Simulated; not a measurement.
# How does a perpendicular field change the gap of a stack? 1T-CaBr2 5 layers, AA; H-type MoTe2 3 layers, AA'; and others

A field along the normal shifts the electron levels of the layers of a stack against each other, which can narrow the gap. How much does it do so in these stacks?

**Method.** Plane waves with PAW datasets (the program's set soft_2), functional as listed. Cell and atoms are relaxed without field and then held; the field is the one outside the slab, along the direction from the lower to the upper layer, with a dipole correction. It raises electron energies on the upper side; 18 Å of vacuum. The vacuum step is the upper level less the lower, without field. Each gap is the smaller of those found on the symmetry path and on the k-mesh.

What came out:

| stack | functional | outer atoms apart (Å) | vacuum step (eV) | gap, no field (eV) | largest field (V/Å) | gap there (eV) | mean slope (eV per V/Å) |
| --- | --- | --- | --- | --- | --- | --- | --- |
| 1T-CaBr2 5 layers, AA | PBE-D3(BJ) | 28.2 | 0.00 | 4.50 | 0.3 | 2.43 | −6.89 |
| 1T-ZnBr2 bilayer, AA | PBE-D3(BJ) | 9.2 | 0.00 | 3.39 | 0.3 | 2.98 | −1.38 |
| 1T-SnSSe 4 layers, AA | PBE-D3(BJ) | 20.8 | +0.90 | 0.44 | 0.3 | 0.11 | −1.12 |
| H-type WS2 3 layers, ABA | PBE-D3(BJ) | 15.3 | 0.00 | 1.16 | 0.4 | 0.89 | −0.67 |
| MoSi2P4 bilayer, AB | PBEsol-D3(BJ) | 21.6 | +0.04 | 0.71 | 0.25 | 0.59 | −0.50 |
| Hf2CO2 MXene bilayer, AA | PBE-D3(BJ) | 10.8 | 0.00 | 0.77 | 0.3 | 0.64 | −0.45 |
| H-type MoTe2 3 layers, AA' | PBE-D3(BJ) | 17.3 | 0.00 | 0.73 | 0.3 | 0.63 | −0.33 |

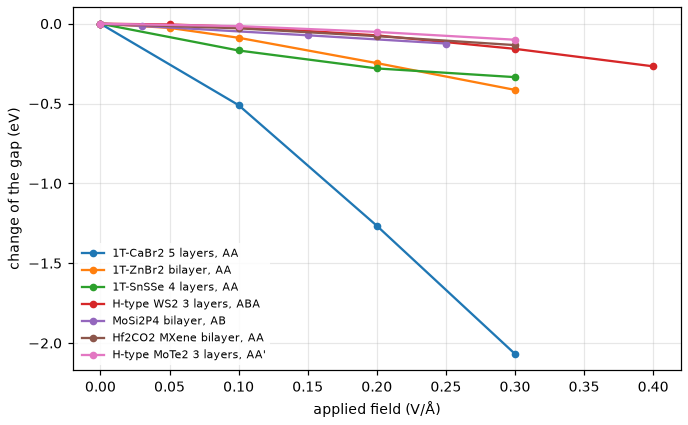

Change of the gap against field.

What this shows: The mean slope runs from −6.89 (1T-CaBr2 5 layers, AA) to −0.33 eV per V/Å (H-type MoTe2 3 layers, AA'). The gap changes in every stack. Unscreened, electron energies at the outer atoms would part by the field times their distance, 28.2 eV per V/Å for 1T-CaBr2 5 layers, AA; its mean slope is 24 % of that, as the stack screens the field and band edges need not sit on the outer layers.

Caveats: The change need not be linear, and the largest fields differ between rows. Functionals are mixed. Spin-orbit coupling is left out; slopes are formed before rounding. Magnetic stacks, RPBE runs, gaps under 0.3 eV, affinities under 2.5 eV (where a strong field can spill charge into the vacuum) and elements from Hg on are not in this series. A stack with a vacuum step answers the two signs of the field differently. The table is a selection: not every member that was run is listed.

Measured cost of this study's runs, whether or not they are used above, on shared hosts:

| run | level | formula | atoms | k-mesh | cutoff | hardware | runs | wall time |
| --- | --- | --- | --- | --- | --- | --- | --- | --- |
| cell relaxation | PBE-D3(BJ) | CaBr2; WS2 | 9 to 15 | 12×12×1 | 420 eV | 4 threads of Arm Neoverse V1 | 2 | 2.4 to 5.2 min each |
| SCF, bands and DOS | PBE-D3(BJ) | CaBr2; WS2 | 9 to 15 | 12×12×1 to 18×18×1 | 420 eV | 4 threads of Arm Neoverse V1 | 2 | 29 to 96 s each |
| SCF and bands | PBE-D3(BJ) | CaBr2; WS2 | 9 to 15 | 12×12×1 to 18×18×1 | 420 eV | 4 threads of Arm Neoverse V1 | 14 | 30 s to 1.7 min each |
| cell relaxation | PBE-D3(BJ) | ZnBr2 | 6 | 12×12×1 | 420 eV | 4 threads of AMD EPYC 9R14 (Zen 4) | 1 | 45 s |
| SCF, bands and DOS | PBE-D3(BJ) | ZnBr2 | 6 | 18×18×1 | 420 eV | 4 threads of AMD EPYC 9R14 (Zen 4) | 2 | 19 to 20 s each |
| SCF and bands | PBE-D3(BJ) | ZnBr2 | 6 | 18×18×1 | 420 eV | 4 threads of AMD EPYC 9R14 (Zen 4) | 4 | 12 s each |
| relaxation of atoms | PBE-D3(BJ) | ZnBr2 | 6 | 12×12×1 | 420 eV | 4 threads of AMD EPYC 9R14 (Zen 4) | 2 | 11 to 12 s each |
| SCF | LDA | ZnBr2 | 6 | 6×6×1 | 420 eV | 4 threads of AMD EPYC 9R14 (Zen 4) | 2 | 2.1 to 2.3 s each |
| SCF | PBE | ZnBr2 | 6 | 6×6×1 | 420 eV | 4 threads of AMD EPYC 9R14 (Zen 4) | 2 | 2.1 to 2.2 s each |
| SCF | r2SCAN | ZnBr2 | 6 | 6×6×1 | 500 eV | 4 threads of AMD EPYC 9R14 (Zen 4) | 2 | 5.6 to 5.7 s each |
| SCF | HSE06 | ZnBr2 | 6 | 6×6×1 | 420 eV | 4 threads of AMD EPYC 9R14 (Zen 4) | 2 | 38 to 40 s each |
| cell relaxation | PBE-D3(BJ) | SnSeS; Hf2CO2; Te2Mo | 9 to 12 | 12×12×1 | 420 eV | 4 threads of Intel Xeon at 2.50GHz (Skylake/Cascade Lake) | 3 | 11 to 25 min each |
| SCF, bands and DOS | PBE-D3(BJ) | SnSeS; Hf2CO2; Te2Mo | 9 to 12 | 12×12×1 to 18×18×1 | 420 eV | 4 threads of Intel Xeon at 2.50GHz (Skylake/Cascade Lake) | 3 | 89 s to 2.1 min each |
| SCF and bands | PBE-D3(BJ) | SnSeS; Hf2CO2; Te2Mo | 9 to 12 | 12×12×1 to 18×18×1 | 420 eV | 4 threads of Intel Xeon at 2.50GHz (Skylake/Cascade Lake) | 12 | 88 s to 2.3 min each |
| cell relaxation | PBEsol-D3(BJ) | Si2MoP4 | 14 | 12×12×1 | 420 eV | 8 threads of AMD EPYC 7B13 (Zen 3) | 1 | 2.1 min |
| SCF, bands and DOS | PBEsol-D3(BJ) | Si2MoP4 | 14 | 18×18×1 | 420 eV | 8 threads of AMD EPYC 7B13 (Zen 3) | 2 | 40 to 44 s each |
| SCF and bands | PBEsol-D3(BJ) | Si2MoP4 | 14 | 18×18×1 | 420 eV | 8 threads of AMD EPYC 7B13 (Zen 3) | 4 | 25 to 26 s each |
| relaxation of atoms | PBEsol-D3(BJ) | Si2MoP4 | 14 | 12×12×1 | 420 eV | 8 threads of AMD EPYC 7B13 (Zen 3) | 2 | 21 s each |
| SCF and bands | PBE, spin-orbit | Si2MoP4 | 14 | 12×12×1 | 420 eV | 8 threads of AMD EPYC 7B13 (Zen 3) | 2 | 1.7 to 2.3 min each |
